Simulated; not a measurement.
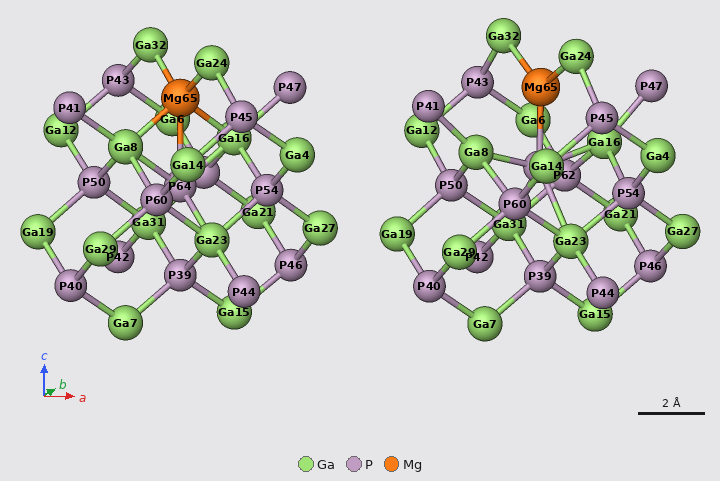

Two geometries of a defect cell of composition Ga$_{32}$P$_{32}$Mg (cell charge +2), drawn at one scale. One is the start of a relaxation, the other its converged end. Style: ball-and-stick. Shown: the atoms within 5.8 Å of the atom that moves most (axes of the cell of the calculation (origin shifted)), slightly off an axis.

Theory: DFT, PBEsol, PAW, plane waves. (plane-wave cutoff 420 eV; k-point mesh 1 × 1 × 1; mesh shifted by (0.25, 0.25, 0.25); collinear spin; atoms relaxed in a fixed cell; force threshold 0.03 eV/Å; at most 80 steps)

### Which geometry has the lower energy?

The right one is the relaxed one. Over 6 geometry steps the energy falls by 3.108 eV per cell of the calculation. Largest force component: 2.7 eV/Å at the start, 0.023 eV/Å at the end. The atom that moves furthest is P64 (0.59 Å along +c). By element the largest moves are P 0.59 Å, Ga 0.43 Å, Mg 0.33 Å. The cell doesn't change. Some distances before and after: P39–P64 2.747 → 3.377 Å, Ga8–Mg65 2.341 → 2.915 Å, Ga16–Mg65 2.352 → 2.908 Å, Ga31–P64 2.392 → 2.787 Å. Among the angles between lasting bonds that change: Ga8–P64–Ga16 109.3° → 149.6°, P47–Ga16–P64 178.8° → 150.6°, P41–Ga8–P64 179.1° → 152.7°. The program noted that the starting moments weren't kept. The run took 7.6 s on 1 × NVIDIA GB200 with 8 threads of Arm Neoverse-V2, peak memory 2.1 GiB.

Limits of the set-up: the cell is charged, on a uniform background, and energies carry no finite-size correction.
